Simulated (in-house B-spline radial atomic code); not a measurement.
The Po¹⁰⁺ ion in the configuration [Xe] 4f14 5d6 (high spin). Method: scalar-relativistic (spin-free one-electron X2C) PBE0, spin-polarised, spherical density, exact exchange averaged over the configuration, Fermi nucleus, basis-set limit; computed with an in-house B-spline radial code. Radial functions and radii carry no picture-change correction.

Wanted: the number of electrons inside radius r (solid) and the radial density 4πr²ρ (dashed).

The count levels off at 74 electrons. Half of them lie within 0.315 bohr, 90 % within 0.918 bohr and 99 % within 1.52 bohr. The radial density has minima at 0.020, 0.085 and 0.24 bohr, where the count stands at 2.0, 11.0 and 30.3; these part the shells that the density resolves.

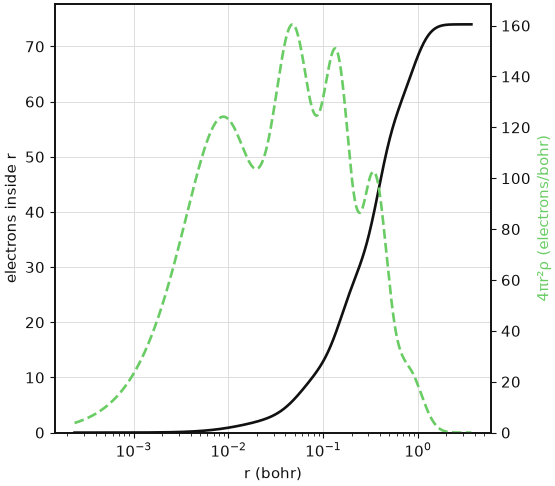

Cost: the calculation behind this took 1.4 s (wall time) on one thread (processor not recorded).
